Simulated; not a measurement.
Run report: ZrCl2F2, molecular dynamics (part 1 of 5)

System: ZrCl2F2.
Method: RKS B3LYP/def2-SVP.

It belongs to a series of runs on one base structure; here: dynamics from the last frame of an earlier run. Figures and captions count atoms from 1; the log counts them from 0 in places.

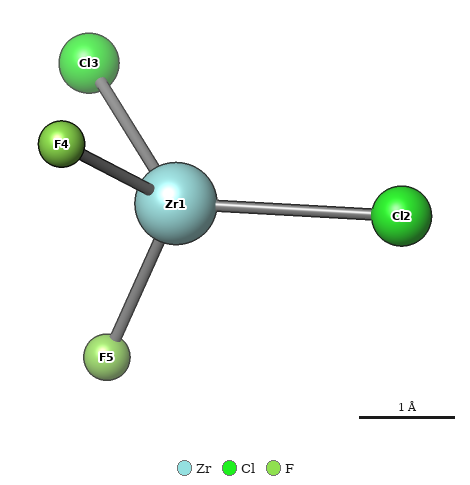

Fig. 1: The input geometry (ball-and-stick view, seen at a tilt; atoms are numbered from 1 in the order of the input). Sticks mark near contacts. Bond lengths as drawn: Cl–Zr 2.36 to 2.42 Å and F–Zr 1.89 to 1.99 Å.

The input
```yaml
crystal:
  periodic: [false, false, false]
  atoms:
    - { symbol: Zr, position_ang: [-0.261464, 0.21148, 0.221775] }
    - { symbol: Cl, position_ang: [-0.691443, -0.136645, 2.579369] }
    - { symbol: Cl, position_ang: [1.773773, -0.394452, -0.809852] }
    - { symbol: F, position_ang: [-0.140784, 1.958134, -0.492474] }
    - { symbol: F, position_ang: [-1.351274, -0.953906, -0.964633] }
basis:
  gaussian: { orbitals: def2-SVP }
hamiltonian:
  xc: b3lyp
md:
  timestep: 1.0
  n_steps: 150
  ensemble: nve
  temperature: 1000.0
  initial_velocities: maxwell_boltzmann
  seed: 483190
```

Run as:
```bash
dft run input.yaml --threads 1 --pin off --max-ram 2048MiB --backend cpu --events-out ev --progress --plain --runs-dir out
```

Output
```
Engine: dft, x86_64-unknown-linux-gnu
Functional definition: B3LYP
  parameter a0 = 0.2
  parameter ax = 0.72
  parameter ac = 0.81
  exchange = (1 - a0 - ax)*slater_x + ax*b88_x + a0*exact_x
  correlation = (1 - ac)*vwn_rpa_c + ac*lyp_c
970 factors; integrals over basis functions are off by at most 2.1e-4 eV
mean field evaluation 1: about -31751.5729 eV, gradient 5.5e1 eV
mean field evaluation 2: about -31680.6419 eV, gradient 2.2e2 eV
mean field evaluation 4: about -31756.8618 eV, gradient 1.3e1 eV
mean field evaluation 8: about -31757.1531 eV, gradient 2.6e-1 eV
mean field evaluation 16: about -31757.1533 eV, gradient 4.7e-5 eV
mean field -31757.15327582 eV, -1167.0538571147 hartree, gradient 4.7e-5 eV, S^2 0.000000; 0 other end points of the search recorded, 0 dependent functions left out
the calculation of the forces begins
reference -31757.15358251 eV, -1167.0538683854 hartree; 32, 32 occupied and 63, 63 virtual orbitals, 970 factors
md step     0: t =     0.00 fs  T =  1000.0 K  F+E_penalty+E_count = -31757.15327582 eV  E_kin = 0.387780 eV  conserved = -31756.76549582 eV  (28 SCF iters)
these checks for a lower state are left out or cut short: starts, cluster_reference, orbital_swaps, neighbouring_geometries, increment
970 factors; integrals over basis functions are off by at most 2.0e-4 eV
mean field -31757.15120635 eV, -1167.0537810630 hartree, gradient 1.2e-5 eV, S^2 0.000000; 0 other end points of the search recorded, 0 dependent functions left out
the calculation of the forces begins
reference -31757.15151278 eV, -1167.0537923241 hartree; 32, 32 occupied and 63, 63 virtual orbitals, 970 factors
md step     1: t =     1.00 fs  T =   994.7 K  F+E_penalty+E_count = -31757.15120635 eV  E_kin = 0.385706 eV  conserved = -31756.76550027 eV  (34 SCF iters)
[... from here on the SCF iterations and repeated set-up lines of each step are left out, up to the last step ...]
md step     2: t =     2.00 fs  T =   991.7 K  F+E_penalty+E_count = -31757.15005956 eV  E_kin = 0.384554 eV  conserved = -31756.76550599 eV  (34 SCF iters)
md step     3: t =     3.00 fs  T =   990.9 K  F+E_penalty+E_count = -31757.14975330 eV  E_kin = 0.384240 eV  conserved = -31756.76551298 eV  (34 SCF iters)
md step     4: t =     4.00 fs  T =   992.0 K  F+E_penalty+E_count = -31757.15018296 eV  E_kin = 0.384661 eV  conserved = -31756.76552194 eV  (34 SCF iters)
md step     5: t =     5.00 fs  T =   994.6 K  F+E_penalty+E_count = -31757.15121284 eV  E_kin = 0.385679 eV  conserved = -31756.76553405 eV  (34 SCF iters)
md step     6: t =     6.00 fs  T =   998.3 K  F+E_penalty+E_count = -31757.15266176 eV  E_kin = 0.387112 eV  conserved = -31756.76554999 eV  (34 SCF iters)
md step     7: t =     7.00 fs  T =  1002.4 K  F+E_penalty+E_count = -31757.15428867 eV  E_kin = 0.388718 eV  conserved = -31756.76557085 eV  (33 SCF iters)
md step     8: t =     8.00 fs  T =  1006.2 K  F+E_penalty+E_count = -31757.15577815 eV  E_kin = 0.390181 eV  conserved = -31756.76559719 eV  (34 SCF iters)
md step     9: t =     9.00 fs  T =  1008.6 K  F+E_penalty+E_count = -31757.15673379 eV  E_kin = 0.391105 eV  conserved = -31756.76562913 eV  (34 SCF iters)
md step    10: t =    10.00 fs  T =  1008.3 K  F+E_penalty+E_count = -31757.15668244 eV  E_kin = 0.391017 eV  conserved = -31756.76566569 eV  (34 SCF iters)
md step    11: t =    11.00 fs  T =  1004.2 K  F+E_penalty+E_count = -31757.15509407 eV  E_kin = 0.389390 eV  conserved = -31756.76570365 eV  (34 SCF iters)
md step    12: t =    12.00 fs  T =   994.6 K  F+E_penalty+E_count = -31757.15142372 eV  E_kin = 0.385684 eV  conserved = -31756.76573970 eV  (34 SCF iters)
md step    13: t =    13.00 fs  T =   978.4 K  F+E_penalty+E_count = -31757.14516891 eV  E_kin = 0.379400 eV  conserved = -31756.76576927 eV  (33 SCF iters)
md step    14: t =    14.00 fs  T =   954.6 K  F+E_penalty+E_count = -31757.13594341 eV  E_kin = 0.370157 eV  conserved = -31756.76578656 eV  (34 SCF iters)
md step    15: t =    15.00 fs  T =   922.6 K  F+E_penalty+E_count = -31757.12356036 eV  E_kin = 0.357774 eV  conserved = -31756.76578613 eV  (33 SCF iters)
md step    16: t =    16.00 fs  T =   882.8 K  F+E_penalty+E_count = -31757.10811123 eV  E_kin = 0.342347 eV  conserved = -31756.76576405 eV  (30 SCF iters)
md step    17: t =    17.00 fs  T =   836.3 K  F+E_penalty+E_count = -31757.09002611 eV  E_kin = 0.324308 eV  conserved = -31756.76571820 eV  (34 SCF iters)
md step    18: t =    18.00 fs  T =   785.1 K  F+E_penalty+E_count = -31757.07010217 eV  E_kin = 0.304453 eV  conserved = -31756.76564951 eV  (34 SCF iters)
md step    19: t =    19.00 fs  T =   732.2 K  F+E_penalty+E_count = -31757.04948528 eV  E_kin = 0.283923 eV  conserved = -31756.76556193 eV  (33 SCF iters)
md step    20: t =    20.00 fs  T =   681.2 K  F+E_penalty+E_count = -31757.02960035 eV  E_kin = 0.264137 eV  conserved = -31756.76546384 eV  (34 SCF iters)
md step    21: t =    21.00 fs  T =   636.1 K  F+E_penalty+E_count = -31757.01202606 eV  E_kin = 0.246661 eV  conserved = -31756.76536544 eV  (34 SCF iters)
md step    22: t =    22.00 fs  T =   601.0 K  F+E_penalty+E_count = -31756.99833188 eV  E_kin = 0.233053 eV  conserved = -31756.76527846 eV  (34 SCF iters)
md step    23: t =    23.00 fs  T =   579.4 K  F+E_penalty+E_count = -31756.98989561 eV  E_kin = 0.224681 eV  conserved = -31756.76521433 eV  (33 SCF iters)
md step    24: t =    24.00 fs  T =   573.9 K  F+E_penalty+E_count = -31756.98773043 eV  E_kin = 0.222549 eV  conserved = -31756.76518155 eV  (34 SCF iters)
md step    25: t =    25.00 fs  T =   585.8 K  F+E_penalty+E_count = -31756.99235344 eV  E_kin = 0.227169 eV  conserved = -31756.76518441 eV  (34 SCF iters)
md step    26: t =    26.00 fs  T =   615.0 K  F+E_penalty+E_count = -31757.00371847 eV  E_kin = 0.238496 eV  conserved = -31756.76522229 eV  (34 SCF iters)
md step    27: t =    27.00 fs  T =   660.0 K  F+E_penalty+E_count = -31757.02122533 eV  E_kin = 0.255935 eV  conserved = -31756.76529003 eV  (33 SCF iters)
md step    28: t =    28.00 fs  T =   718.0 K  F+E_penalty+E_count = -31757.04380101 eV  E_kin = 0.278423 eV  conserved = -31756.76537832 eV  (34 SCF iters)
md step    29: t =    29.00 fs  T =   785.4 K  F+E_penalty+E_count = -31757.07003821 eV  E_kin = 0.304562 eV  conserved = -31756.76547647 eV  (34 SCF iters)
md step    30: t =    30.00 fs  T =   858.2 K  F+E_penalty+E_count = -31757.09836143 eV  E_kin = 0.332787 eV  conserved = -31756.76557400 eV  (34 SCF iters)
md step    31: t =    31.00 fs  T =   932.3 K  F+E_penalty+E_count = -31757.12719321 eV  E_kin = 0.361532 eV  conserved = -31756.76566123 eV  (33 SCF iters)
md step    32: t =    32.00 fs  T =  1004.1 K  F+E_penalty+E_count = -31757.15509936 eV  E_kin = 0.389367 eV  conserved = -31756.76573191 eV  (34 SCF iters)
md step    33: t =    33.00 fs  T =  1070.5 K  F+E_penalty+E_count = -31757.18089220 eV  E_kin = 0.415110 eV  conserved = -31756.76578249 eV  (34 SCF iters)
md step    34: t =    34.00 fs  T =  1129.2 K  F+E_penalty+E_count = -31757.20369007 eV  E_kin = 0.437878 eV  conserved = -31756.76581227 eV  (30 SCF iters)
md step    35: t =    35.00 fs  T =  1178.8 K  F+E_penalty+E_count = -31757.22293348 eV  E_kin = 0.457111 eV  conserved = -31756.76582269 eV  (34 SCF iters)
md step    36: t =    36.00 fs  T =  1218.6 K  F+E_penalty+E_count = -31757.23836720 eV  E_kin = 0.472550 eV  conserved = -31756.76581680 eV  (34 SCF iters)
md step    37: t =    37.00 fs  T =  1248.6 K  F+E_penalty+E_count = -31757.24999844 eV  E_kin = 0.484200 eV  conserved = -31756.76579806 eV  (34 SCF iters)
md step    38: t =    38.00 fs  T =  1269.5 K  F+E_penalty+E_count = -31757.25804397 eV  E_kin = 0.492274 eV  conserved = -31756.76577017 eV  (34 SCF iters)
md step    39: t =    39.00 fs  T =  1282.0 K  F+E_penalty+E_count = -31757.26287377 eV  E_kin = 0.497137 eV  conserved = -31756.76573636 eV  (32 SCF iters)
md step    40: t =    40.00 fs  T =  1287.5 K  F+E_penalty+E_count = -31757.26495902 eV  E_kin = 0.499259 eV  conserved = -31756.76569971 eV  (33 SCF iters)
md step    41: t =    41.00 fs  T =  1287.2 K  F+E_penalty+E_count = -31757.26482657 eV  E_kin = 0.499164 eV  conserved = -31756.76566268 eV  (33 SCF iters)
md step    42: t =    42.00 fs  T =  1282.7 K  F+E_penalty+E_count = -31757.26302261 eV  E_kin = 0.497396 eV  conserved = -31756.76562673 eV  (33 SCF iters)
md step    43: t =    43.00 fs  T =  1275.2 K  F+E_penalty+E_count = -31757.26008607 eV  E_kin = 0.494494 eV  conserved = -31756.76559234 eV  (33 SCF iters)
md step    44: t =    44.00 fs  T =  1266.1 K  F+E_penalty+E_count = -31757.25653220 eV  E_kin = 0.490971 eV  conserved = -31756.76556094 eV  (33 SCF iters)
md step    45: t =    45.00 fs  T =  1256.7 K  F+E_penalty+E_count = -31757.25283853 eV  E_kin = 0.487306 eV  conserved = -31756.76553248 eV  (33 SCF iters)
md step    46: t =    46.00 fs  T =  1248.0 K  F+E_penalty+E_count = -31757.24943967 eV  E_kin = 0.483933 eV  conserved = -31756.76550681 eV  (33 SCF iters)
md step    47: t =    47.00 fs  T =  1241.0 K  F+E_penalty+E_count = -31757.24672436 eV  E_kin = 0.481240 eV  conserved = -31756.76548454 eV  (33 SCF iters)
md step    48: t =    48.00 fs  T =  1236.7 K  F+E_penalty+E_count = -31757.24503130 eV  E_kin = 0.479566 eV  conserved = -31756.76546534 eV  (34 SCF iters)
md step    49: t =    49.00 fs  T =  1235.7 K  F+E_penalty+E_count = -31757.24464802 eV  E_kin = 0.479198 eV  conserved = -31756.76544969 eV  (34 SCF iters)
md step    50: t =    50.00 fs  T =  1238.8 K  F+E_penalty+E_count = -31757.24580589 eV  E_kin = 0.480368 eV  conserved = -31756.76543790 eV  (34 SCF iters)
md step    51: t =    51.00 fs  T =  1246.2 K  F+E_penalty+E_count = -31757.24867435 eV  E_kin = 0.483244 eV  conserved = -31756.76543060 eV  (34 SCF iters)
md step    52: t =    52.00 fs  T =  1258.2 K  F+E_penalty+E_count = -31757.25335214 eV  E_kin = 0.487924 eV  conserved = -31756.76542805 eV  (30 SCF iters)
md step    53: t =    53.00 fs  T =  1275.0 K  F+E_penalty+E_count = -31757.25985831 eV  E_kin = 0.494427 eV  conserved = -31756.76543112 eV  (34 SCF iters)
md step    54: t =    54.00 fs  T =  1296.3 K  F+E_penalty+E_count = -31757.26812097 eV  E_kin = 0.502680 eV  conserved = -31756.76544102 eV  (33 SCF iters)
md step    55: t =    55.00 fs  T =  1321.6 K  F+E_penalty+E_count = -31757.27796560 eV  E_kin = 0.512507 eV  conserved = -31756.76545810 eV  (34 SCF iters)
md step    56: t =    56.00 fs  T =  1350.3 K  F+E_penalty+E_count = -31757.28910792 eV  E_kin = 0.523625 eV  conserved = -31756.76548270 eV  (34 SCF iters)
md step    57: t =    57.00 fs  T =  1381.3 K  F+E_penalty+E_count = -31757.30115013 eV  E_kin = 0.535635 eV  conserved = -31756.76551472 eV  (34 SCF iters)
md step    58: t =    58.00 fs  T =  1413.3 K  F+E_penalty+E_count = -31757.31358470 eV  E_kin = 0.548031 eV  conserved = -31756.76555343 eV  (34 SCF iters)
md step    59: t =    59.00 fs  T =  1444.7 K  F+E_penalty+E_count = -31757.32580822 eV  E_kin = 0.560211 eV  conserved = -31756.76559724 eV  (34 SCF iters)
md step    60: t =    60.00 fs  T =  1473.8 K  F+E_penalty+E_count = -31757.33714763 eV  E_kin = 0.571504 eV  conserved = -31756.76564377 eV  (33 SCF iters)
md step    61: t =    61.00 fs  T =  1498.8 K  F+E_penalty+E_count = -31757.34689986 eV  E_kin = 0.581210 eV  conserved = -31756.76568956 eV  (33 SCF iters)
md step    62: t =    62.00 fs  T =  1518.0 K  F+E_penalty+E_count = -31757.35438568 eV  E_kin = 0.588655 eV  conserved = -31756.76573045 eV  (32 SCF iters)
md step    63: t =    63.00 fs  T =  1529.9 K  F+E_penalty+E_count = -31757.35901476 eV  E_kin = 0.593253 eV  conserved = -31756.76576173 eV  (33 SCF iters)
md step    64: t =    64.00 fs  T =  1533.3 K  F+E_penalty+E_count = -31757.36035851 eV  E_kin = 0.594580 eV  conserved = -31756.76577845 eV  (33 SCF iters)
md step    65: t =    65.00 fs  T =  1527.8 K  F+E_penalty+E_count = -31757.35822436 eV  E_kin = 0.592448 eV  conserved = -31756.76577621 eV  (33 SCF iters)
md step    66: t =    66.00 fs  T =  1513.7 K  F+E_penalty+E_count = -31757.35272152 eV  E_kin = 0.586970 eV  conserved = -31756.76575177 eV  (33 SCF iters)
md step    67: t =    67.00 fs  T =  1492.1 K  F+E_penalty+E_count = -31757.34430648 eV  E_kin = 0.578602 eV  conserved = -31756.76570406 eV  (34 SCF iters)
md step    68: t =    68.00 fs  T =  1465.2 K  F+E_penalty+E_count = -31757.33379455 eV  E_kin = 0.568160 eV  conserved = -31756.76563497 eV  (34 SCF iters)
md step    69: t =    69.00 fs  T =  1435.8 K  F+E_penalty+E_count = -31757.32232620 eV  E_kin = 0.556777 eV  conserved = -31756.76554970 eV  (34 SCF iters)
md step    70: t =    70.00 fs  T =  1407.6 K  F+E_penalty+E_count = -31757.31128250 eV  E_kin = 0.545826 eV  conserved = -31756.76545643 eV  (30 SCF iters)
md step    71: t =    71.00 fs  T =  1384.3 K  F+E_penalty+E_count = -31757.30215348 eV  E_kin = 0.536787 eV  conserved = -31756.76536658 eV  (34 SCF iters)
md step    72: t =    72.00 fs  T =  1369.5 K  F+E_penalty+E_count = -31757.29636758 eV  E_kin = 0.531076 eV  conserved = -31756.76529171 eV  (34 SCF iters)
md step    73: t =    73.00 fs  T =  1366.4 K  F+E_penalty+E_count = -31757.29511041 eV  E_kin = 0.529868 eV  conserved = -31756.76524274 eV  (33 SCF iters)
md step    74: t =    74.00 fs  T =  1376.9 K  F+E_penalty+E_count = -31757.29915765 eV  E_kin = 0.533930 eV  conserved = -31756.76522744 eV  (34 SCF iters)
md step    75: t =    75.00 fs  T =  1401.6 K  F+E_penalty+E_count = -31757.30875509 eV  E_kin = 0.543506 eV  conserved = -31756.76524949 eV  (34 SCF iters)
md step    76: t =    76.00 fs  T =  1439.6 K  F+E_penalty+E_count = -31757.32356666 eV  E_kin = 0.558260 eV  conserved = -31756.76530702 eV  (34 SCF iters)
md step    77: t =    77.00 fs  T =  1488.8 K  F+E_penalty+E_count = -31757.34270283 eV  E_kin = 0.577310 eV  conserved = -31756.76539307 eV  (34 SCF iters)
md step    78: t =    78.00 fs  T =  1545.5 K  F+E_penalty+E_count = -31757.36482346 eV  E_kin = 0.599326 eV  conserved = -31756.76549749 eV  (34 SCF iters)
md step    79: t =    79.00 fs  T =  1605.8 K  F+E_penalty+E_count = -31757.38829369 eV  E_kin = 0.622685 eV  conserved = -31756.76560877 eV  (34 SCF iters)
md step    80: t =    80.00 fs  T =  1665.0 K  F+E_penalty+E_count = -31757.41136451 eV  E_kin = 0.645650 eV  conserved = -31756.76571497 eV  (34 SCF iters)
md step    81: t =    81.00 fs  T =  1718.9 K  F+E_penalty+E_count = -31757.43235123 eV  E_kin = 0.666544 eV  conserved = -31756.76580689 eV  (34 SCF iters)
md step    82: t =    82.00 fs  T =  1763.6 K  F+E_penalty+E_count = -31757.44978033 eV  E_kin = 0.683902 eV  conserved = -31756.76587800 eV  (34 SCF iters)
md step    83: t =    83.00 fs  T =  1796.3 K  F+E_penalty+E_count = -31757.46249368 eV  E_kin = 0.696569 eV  conserved = -31756.76592506 eV  (34 SCF iters)
md step    84: t =    84.00 fs  T =  1814.8 K  F+E_penalty+E_count = -31757.46970324 eV  E_kin = 0.703756 eV  conserved = -31756.76594771 eV  (34 SCF iters)
md step    85: t =    85.00 fs  T =  1818.2 K  F+E_penalty+E_count = -31757.47100111 eV  E_kin = 0.705053 eV  conserved = -31756.76594815 eV  (34 SCF iters)
md step    86: t =    86.00 fs  T =  1806.2 K  F+E_penalty+E_count = -31757.46633258 eV  E_kin = 0.700403 eV  conserved = -31756.76592937 eV  (34 SCF iters)
md step    87: t =    87.00 fs  T =  1779.5 K  F+E_penalty+E_count = -31757.45594842 eV  E_kin = 0.690053 eV  conserved = -31756.76589560 eV  (34 SCF iters)
md step    88: t =    88.00 fs  T =  1739.4 K  F+E_penalty+E_count = -31757.44034403 eV  E_kin = 0.674493 eV  conserved = -31756.76585089 eV  (29 SCF iters)
md step    89: t =    89.00 fs  T =  1687.6 K  F+E_penalty+E_count = -31757.42019799 eV  E_kin = 0.654399 eV  conserved = -31756.76579905 eV  (33 SCF iters)
md step    90: t =    90.00 fs  T =  1626.1 K  F+E_penalty+E_count = -31757.39631378 eV  E_kin = 0.630571 eV  conserved = -31756.76574272 eV  (34 SCF iters)
md step    91: t =    91.00 fs  T =  1557.3 K  F+E_penalty+E_count = -31757.36957106 eV  E_kin = 0.603886 eV  conserved = -31756.76568487 eV  (34 SCF iters)
md step    92: t =    92.00 fs  T =  1483.5 K  F+E_penalty+E_count = -31757.34088302 eV  E_kin = 0.575256 eV  conserved = -31756.76562726 eV  (34 SCF iters)
md step    93: t =    93.00 fs  T =  1407.0 K  F+E_penalty+E_count = -31757.31116467 eV  E_kin = 0.545593 eV  conserved = -31756.76557142 eV  (34 SCF iters)
md step    94: t =    94.00 fs  T =  1330.1 K  F+E_penalty+E_count = -31757.28130741 eV  E_kin = 0.515789 eV  conserved = -31756.76551853 eV  (34 SCF iters)
md step    95: t =    95.00 fs  T =  1255.1 K  F+E_penalty+E_count = -31757.25215889 eV  E_kin = 0.486690 eV  conserved = -31756.76546928 eV  (34 SCF iters)
md step    96: t =    96.00 fs  T =  1183.9 K  F+E_penalty+E_count = -31757.22450696 eV  E_kin = 0.459082 eV  conserved = -31756.76542476 eV  (34 SCF iters)
md step    97: t =    97.00 fs  T =  1118.4 K  F+E_penalty+E_count = -31757.19906376 eV  E_kin = 0.433678 eV  conserved = -31756.76538604 eV  (34 SCF iters)
md step    98: t =    98.00 fs  T =  1060.1 K  F+E_penalty+E_count = -31757.17644989 eV  E_kin = 0.411096 eV  conserved = -31756.76535393 eV  (34 SCF iters)
md step    99: t =    99.00 fs  T =  1010.5 K  F+E_penalty+E_count = -31757.15717858 eV  E_kin = 0.391849 eV  conserved = -31756.76532951 eV  (34 SCF iters)
md step   100: t =   100.00 fs  T =   970.5 K  F+E_penalty+E_count = -31757.14163822 eV  E_kin = 0.376324 eV  conserved = -31756.76531395 eV  (34 SCF iters)
md step   101: t =   101.00 fs  T =   940.7 K  F+E_penalty+E_count = -31757.13007429 eV  E_kin = 0.364766 eV  conserved = -31756.76530838 eV  (34 SCF iters)
md step   102: t =   102.00 fs  T =   921.3 K  F+E_penalty+E_count = -31757.12257201 eV  E_kin = 0.357258 eV  conserved = -31756.76531396 eV  (34 SCF iters)
md step   103: t =   103.00 fs  T =   912.1 K  F+E_penalty+E_count = -31757.11904036 eV  E_kin = 0.353709 eV  conserved = -31756.76533153 eV  (34 SCF iters)
```

Timing: the B3LYP/def2-SVP dynamics run behind this (5 atoms in its input) needed 15 min on one thread of Intel Xeon Platinum 8259CL (Skylake/Cascade Lake), with a peak memory of 0.22 GiB. The host was shared, and the program was a development build.
